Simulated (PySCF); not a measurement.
# Run report: LrH2O2 (charge +1), single-point calculation

The run: single-point calculation of LrH2O2, charge +1. Method and program: RKS PBE0, Lr Stuttgart RSC 1997 with ECP60, O def2-SVP, H def2-SVP; non-relativistic Hamiltonian with a scalar-relativistic core potential; density fitting (PySCF 2.14.0).

It belongs to a series of runs on one base structure; here: finer grid at the relaxed geometry.

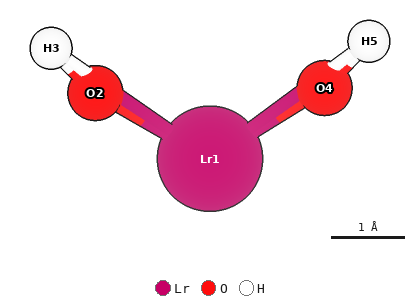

Fig. 1: The input geometry (ball-and-stick view, seen at a tilt; atoms are numbered from 1 in the order of the input). Sticks mark near contacts.

Input
```python
mol = gto.M(atom='''
Lr    -0.00000    -0.00000    -0.55889
O      1.58849    -0.03548     0.54273
H      2.20232    -0.04937     1.28117
O     -1.58849     0.03548     0.54273
H     -2.20232     0.04937     1.28117''',
    basis={'Lr': 'Stuttgart RSC 1997', 'O': 'def2-SVP', 'H': 'def2-SVP'},
    ecp={'Lr': 'Stuttgart RSC 1997'},
    charge=1, spin=0)
mf = dft.RKS(mol, xc='PBE0')
mf.grids.atom_grid = (75, 302)  # f atoms: at least (60, 302), unpruned
mf = mf.density_fit()  # Lr AutoAux, O def2-universal-JKFIT, H def2-universal-JKFIT
mf.conv_tol = 1e-09; mf.max_cycle = 55
mf.kernel(dm0)
```

The script is an equivalent of the set-up of the self-consistent field. The run itself was carried out by a driver, which started from the orbitals of the step before it where there was one and computed the further properties.

Hardware: 2 threads of Arm Neoverse V1, 24 GiB of memory available, shared host.

Command:
```bash
OMP_NUM_THREADS=2 python <driver script>
```

What the program printed
```
init E= -1159.82300093154
  HOMO = -0.50508291306612  LUMO = -0.289762412822686  gap/eV = 5.85917
cycle= 1 E= -1159.82300091661  delta_E= 1.49e-08  |g|= 0.0013  |ddm|= 0.00384
  HOMO = -0.505109269672915  LUMO = -0.289779465822217  gap/eV = 5.85942
cycle= 2 E= -1159.82300034287  delta_E= 5.74e-07  |g|= 0.00432  |ddm|= 0.00188
  HOMO = -0.505095205958238  LUMO = -0.289762692872994  gap/eV = 5.85950
cycle= 3 E= -1159.82300097058  delta_E= -6.28e-07  |g|= 0.000211  |ddm|= 0.00145
  HOMO = -0.505085300283301  LUMO = -0.289766300218908  gap/eV = 5.85913
cycle= 4 E= -1159.82300097297  delta_E= -2.39e-09  |g|= 5.8e-05  |ddm|= 0.000119
  HOMO = -0.505091858464339  LUMO = -0.289765264049386  gap/eV = 5.85934
cycle= 5 E= -1159.82300097351  delta_E= -5.38e-10  |g|= 1.59e-05  |ddm|= 4.66e-05
  HOMO = -0.505087552016772  LUMO = -0.289765294506605  gap/eV = 5.85922
Extra cycle  E= -1159.82300097341  delta_E= 9.19e-11  |g|= 3.12e-05  |ddm|= 2.62e-05
converged SCF energy = -1159.82300097341
```

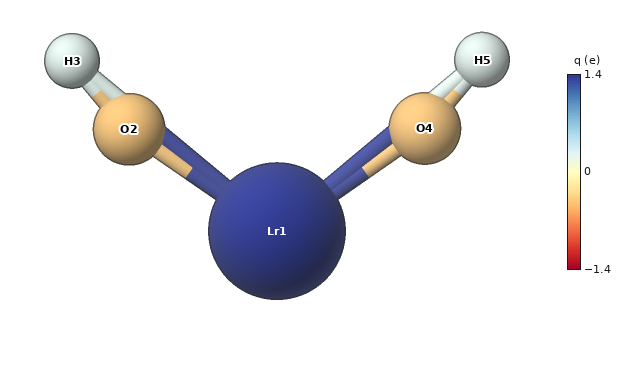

Fig. 2: Mulliken charges, as the colour of each atom (ball-and-stick view, seen on its broad side; atoms are numbered from 1 in the order of the input). By element: Lr +1.35, O −0.41 and H +0.24 e.

Summary

| quantity | value |
| --- | --- |
| outcome | converged |
| total energy | −1159.823001 hartree |
| HOMO | −13.74 eV |
| LUMO | −7.88 eV |
| largest force (length of the vector) | 0.006 eV/Å |
| wall time | 27 s (CPU time 54 s) |
| peak memory | 1.2 GiB |
